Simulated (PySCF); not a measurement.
**C5H11NOSi2 (SMILES C#CCC(=C)[SiH2]O[SiH2]N): density, localisation and related maps**

```
atom    x (Å)    y (Å)    z (Å)
   C  -3.3065   1.8836  -1.6257
   C  -3.0332   1.0432  -0.8189
   C  -2.6926   0.0068   0.1344
   C  -1.3363  -0.5778  -0.1732
   C  -1.2124  -1.8505  -0.5224
  Si   0.1280   0.6055  -0.0491
   O   1.4528  -0.3087  -0.1828
  Si   3.0495  -0.5651  -0.2906
   N   3.8115   0.4902   0.8340
   H  -3.5546   2.6255  -2.3241
   H  -2.6796   0.4491   1.1360
   H  -3.4641  -0.7697   0.1068
   H  -0.2469  -2.2755  -0.7406
   H  -2.0575  -2.5208  -0.5994
   H   0.1240   1.6032  -1.1185
   H   0.1452   1.2504   1.2709
   H   3.5241  -0.1734  -1.6141
   H   3.1518  -2.0046  -0.0310
   H   4.8126   0.4687   0.9302
   H   3.3790   0.6304   1.7333
```

Geometry: GFN2-xTB.

These are results of PBE0/pcSseg-1, SCF density, gas phase, non-relativistic in PySCF, not measurements.

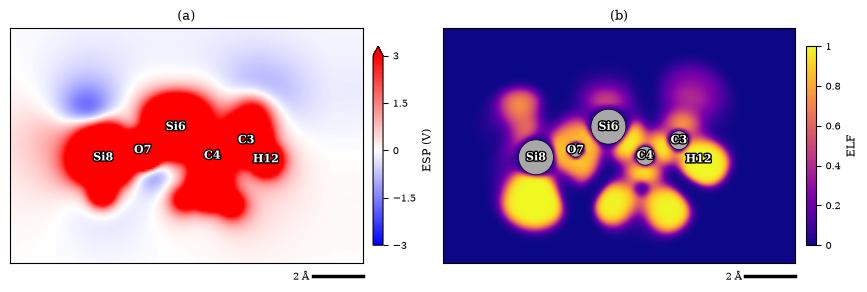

Figure 1. (a) electrostatic potential; (b) ELF on the plane of atoms Si6, O7 and Si8. Grey discs cover the atomic cores in the ELF map.

Q: Read the bonding off the picture.

A:
- The section cuts through C, Si, O and H sites.
- Si–O (1.62 Å): the ELF peaks at about 0.85 between the atoms: a polar covalent bond.
- C–Si (1.89 Å): the ELF peaks at about 1 between the atoms (a covalent bond).
- The ELF also peaks beside O7, away from the bonds: lone-pair regions.
- In this plane, outside the dense part of the molecule, the potential is most negative (−1.7 V) near N9, which lies off the plane.

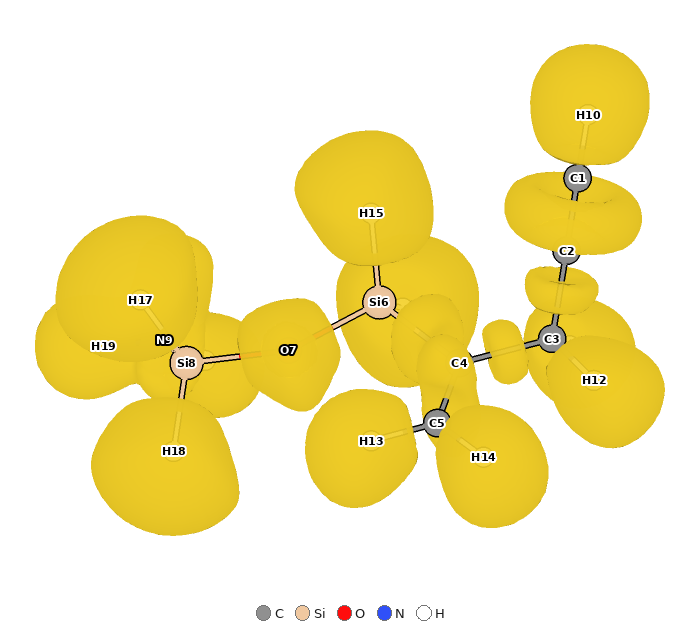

Figure 2. Isosurface of the ELF at 0.75 (yellow), seen at a tilt. Core shells and regions of very low density are left out.

Q: Describe the localisation domains.

A: The ELF exceeds this value in four regions between bonded C–C atoms (shared pairs), one region between bonded C–Si atoms (shared pairs), nine regions around hydrogen nuclei, one region on O in which the atom's valence shell and bonds are merged and one joined region spread over several atoms (H, N), in which their bonds and any lone pairs are merged. Along the contacts the grid gives the following. C–C (1.20 Å): the ELF peaks at about 0.85 between the atoms (a short, multiple covalent bond).

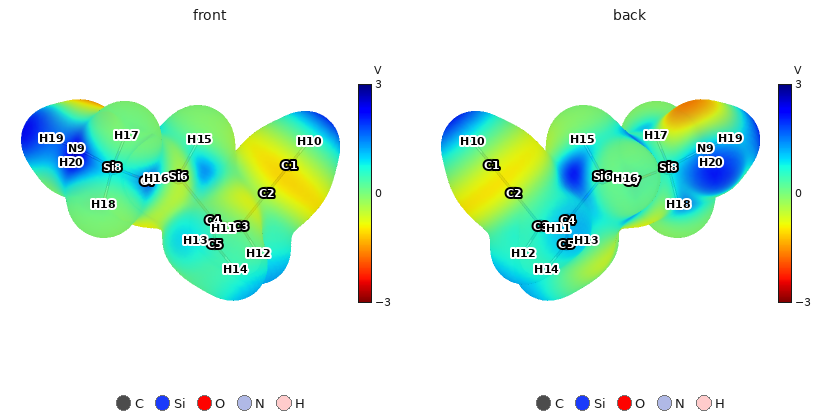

Figure 3. The electrostatic potential painted on the density surface at 0.004 e/bohr³, seen from the front and from behind; red is negative and blue positive.

Q: Where is the surface potential most negative and most positive?

A: The most negative region (about −1.6 V) lies over N9, the most positive (about +2.3 V) over Si8 and H19. N9 is a likely acceptor of a hydrogen bond.

Q: What dipole moment does the calculation give?

A: Its dipole moment is 1.65 D.

Run time: the PBE0/pcSseg-1 NMR shielding run behind this (20 atoms in its input) needed 93 s on one thread of Intel Xeon at 2.7 GHz, with a peak memory of 0.97 GiB. The host was shared with other jobs, which can slow a run.
